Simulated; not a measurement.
**Single-point calculation of C4H7N**

The run: single-point calculation of C4H7N, SMILES CC=C=CN. Method and program: HF/3-21G, RHF.

The geometry comes from this level: PBE0-D4/def2-TZVP.

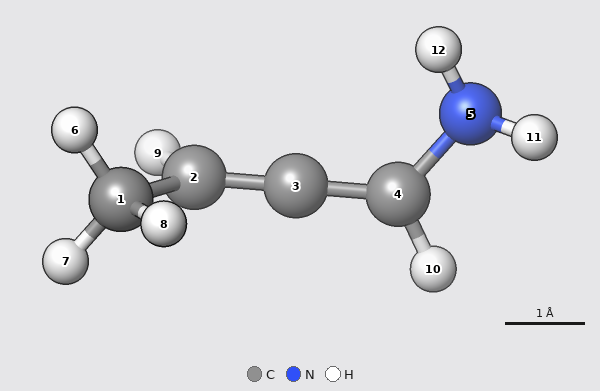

*The structure (ball-and-stick view, seen at a tilt; atoms are numbered from 1 in the order of the input).*

The input
```yaml
crystal:
  periodic: [false, false, false]
  atoms:
    - {symbol: C, position_ang: [-1.535100, -0.098500, 1.478800]}
    - {symbol: C, position_ang: [-0.109700, -0.395400, 1.125300]}
    - {symbol: C, position_ang: [0.522000, 0.069700, 0.084200]}
    - {symbol: C, position_ang: [1.201800, 0.525100, -0.935700]}
    - {symbol: "N", position_ang: [1.393900, -0.117700, -2.163800]}
    - {symbol: H, position_ang: [-2.123200, -1.020200, 1.530100]}
    - {symbol: H, position_ang: [-1.598600, 0.373400, 2.464300]}
    - {symbol: H, position_ang: [-1.993500, 0.566200, 0.746400]}
    - {symbol: H, position_ang: [0.426100, -1.055200, 1.810500]}
    - {symbol: H, position_ang: [1.741600, 1.463900, -0.834900]}
    - {symbol: H, position_ang: [1.398100, 0.515000, -2.949800]}
    - {symbol: H, position_ang: [0.753400, -0.881400, -2.321100]}
basis:
  gaussian:
    orbitals: 3-21G.json
hamiltonian:
  xc: hf
accuracy: high
output:
  orbitals: {seedname: orbitals}
```

Launch command:
```bash
dft run job.yaml --threads 1 --pin off --max-ram 2610MiB --events-out events.jsonl --progress --plain --runs-dir runs
```

The program's output
```
Functional definition: HF
  name "HF"
  exchange = exact_x
  correlation = 0
1440 factors; integrals over basis functions are off by at most 7.1e-9 eV
mean field evaluation 1: about -5677.9134 eV, gradient 2.7e1 eV
mean field evaluation 2: about -5678.3872 eV, gradient 2.7e1 eV
mean field evaluation 4: about -5680.4836 eV, gradient 2.8e0 eV
mean field evaluation 8: about -5680.5080 eV, gradient 1.7e-1 eV
mean field evaluation 16: about -5680.5082 eV, gradient 3.2e-8 eV
mean field -5680.50822305 eV, -208.7548268101 hartree, gradient 3.2e-8 eV, S^2 0.000000; 0 other end points of the search recorded, 0 dependent functions left out
reference -5680.50822305 eV, -208.7548268101 hartree; 19, 19 occupied and 40, 40 virtual orbitals, 1440 factors
Total energy: -5680.50822305 eV, -208.7548268101 hartree
```

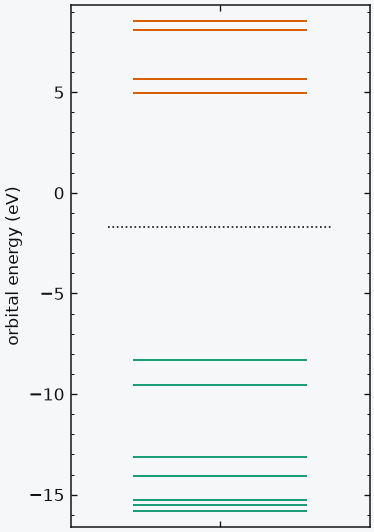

*Orbital energies near the frontier; the dotted line parts filled from empty levels, and levels within 0.02 eV of each other stand side by side.*

Highest filled −8.31 eV, lowest empty 4.96 eV, 13.27 eV apart.

Key numbers

- outcome: converged
- total energy: −208.754827 hartree
- basis functions: 59
- SCF solution under orbital rotations: stable
- HOMO: −8.31 eV
- LUMO: 4.96 eV
- hardware: 1 thread of Arm Neoverse V2, 24 GiB of memory available, shared host
- wall time: 0.78 s
- peak memory: 0.13 GiB
